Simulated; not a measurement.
# Ca2MgAg3: a trial structure relaxed

Aim: relax Ca2MgAg3 from this start, ScCo3B2 type (P6/mmm, No. 191), and see where it ends.

Computed with an electronic-structure code (DFT PBE, scalar-relativistic, plane waves, PAW, unless a step's input says otherwise).

## Step 1: The starting structure

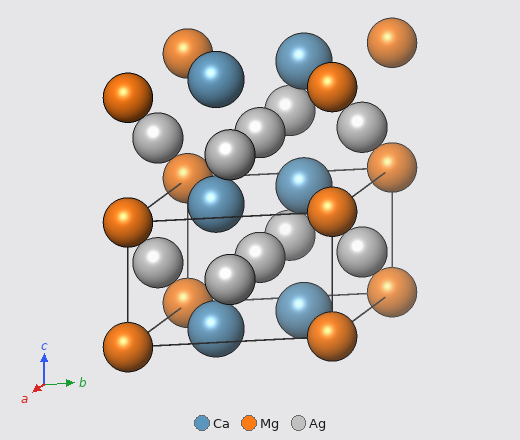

Start, viewed slightly off an axis; calcium blue, magnesium orange, silver light grey. 1×1×2 cells are drawn. Atoms on the faces are drawn again on the opposite ones.

Coordinates:

```
CELL_PARAMETERS angstrom
6.43910 0.00000 0.00000
-3.21955 5.57643 0.00000
0.00000 0.00000 3.92088
ATOMIC_POSITIONS crystal
Ca 0.33333 0.66667 0.00000
Ca 0.66667 0.33333 0.00000
Mg 0.00000 0.00000 0.00000
Ag 0.50000 0.00000 0.50000
Ag 0.50000 0.50000 0.50000
Ag 0.00000 0.50000 0.50000
```

## Step 2: Probe: one point at the start

The input, input.yaml:

```yaml
crystal:
  lattice:
    - [6.4391021194, 0.0, 0.0]
    - [-3.2195510597, 5.5764260129, 0.0]
    - [0.0, 0.0, 3.9208844246]
  atoms:
    - { symbol: Ca, position: [0.3333333333, 0.6666666667, 0.0] }
    - { symbol: Ca, position: [0.6666666667, 0.3333333333, 0.0] }
    - { symbol: Mg, position: [0.0, 0.0, 0.0] }
    - { symbol: Ag, position: [0.5, 0.0, 0.5] }
    - { symbol: Ag, position: [0.5, 0.5, 0.5] }
    - { symbol: Ag, position: [0.0, 0.5, 0.5] }
basis:
  ecutwfc: 420
kpoints:
  mp_grid: { grid: [3, 3, 6] }
hamiltonian:
  xc: pbe
scf:
  occupations: { method: gaussian, width: 0.1 }
  lower_state_search: "off"
output:
  forces: true
  stress: true
  eigenvalues: true
```

The run is started by

```sh
dft run input.yaml --threads 1 --pin off --max-ram 2560MiB --backend cpu --events-out ev --progress --plain --runs-dir out
```

Log, shortened:

```text
Warning: RAYON_NUM_THREADS=1 ignored (pool sized by the plan → 1); use --threads N
[...]
Pseudopotentials: kind: paw
Pseudopotential: Ca, paw, valence charge 10, recommended cutoff 420 eV (normal), Ca.paw
Pseudopotential: Mg, paw, valence charge 10, recommended cutoff 420 eV (normal), Mg.paw
Pseudopotential: Ag, paw, valence charge 19, recommended cutoff 420 eV (normal), Ag.paw
Functional definition: PBE
[...]
Crystal: 6 atoms, lattice volume = 140.788 Å³
Basis set: ecut = 420 eV, 2773 PW (Γ), exchange–correlation on 90×90×54 points (8 copies of the dense FFT grid, shifted against one another)
Bands: 53, of which v1, the nominal top of the filled ones, is band 44 counted from 1 (43 counted from 0)
[...]
SCF converged after 6 iterations
Free energy (F): -28326.901182 eV
[...]
E sigma→0 (E₀):  -28326.898024 eV
Entropy (-TS):   -0.006315 eV (-1.052 meV/atom)
Fermi energy:    10.398230 eV
[...]
--- Forces (eV/Å), atoms counted from 1 ---
  atom   1  Ca     0.00000000    -0.00000000     0.00000000
  atom   2  Ca    -0.00000000     0.00000000     0.00000000
  atom   3  Mg    -0.00000000     0.00000000     0.00000000
  atom   4  Ag     0.00000000    -0.00000000     0.00000000
  atom   5  Ag     0.00000000     0.00000000     0.00000000
  atom   6  Ag     0.00000000    -0.00000000     0.00000000
[...]
--- Stress (GPa, compression-positive) ---
        6.866450       0.000000       0.000000
        0.000000       6.866450       0.000000
        0.000000       0.000000      20.179333
  P = ⅓ Tr σ = 11.3041 GPa (113.041 kbar)
--- Band table (eV; the first three rows and the last of 12) ---
[...]
```

Wall time 9.5 s (1 thread of AMD EPYC (Zen 3), shared host); peak memory 0.43 GiB.

The probe gives pressure 11.3 GPa, largest force 0.00 eV/Å, gap on this mesh none (metal). With stress or forces this large, a rough relaxation on a coarse mesh goes ahead of the careful one.

(Part 1 of 3 ends here.)
